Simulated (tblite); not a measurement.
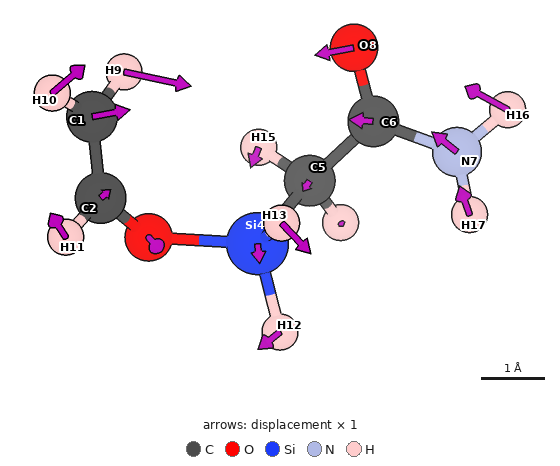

A relaxation of C$_{4}$H$_{9}$NO$_{2}$Si. The starting structure is drawn; purple arrows show the displacements, at their true length. The two geometries are superimposed by the best rigid fit.

Style: ball-and-stick. Shown at a tilt.

Theory: GFN2-xTB geometry optimisation, gas phase (tblite 0.8.0). 

Describe the change and its energy.

Over 184 geometry steps the energy falls by 1.112 eV. The largest move after the best rigid fit is that of an H atom, 1.15 Å. By element the largest moves are H 1.15 Å, O 0.66 Å, C 0.65 Å, N 0.55 Å, Si 0.35 Å. Near-neighbour distances that change, for instance: O–Si 1.754 → 1.616 Å, C–Si 1.844 → 1.923 Å, C–N 1.432 → 1.357 Å, H–N 1.066 → 1.006 Å. Among the angles between lasting bonds that change: C–O–Si 121.9° → 137.3°, O–Si–H 106.5° → 99.1°, O–C–H 117.2° → 110.9°. Among other motions, groups turn about C–O by about 65°, O–Si by about 55°, C–N by about 30°. The run took 2.1 s on 1 thread of Arm Neoverse N1 (shared host).
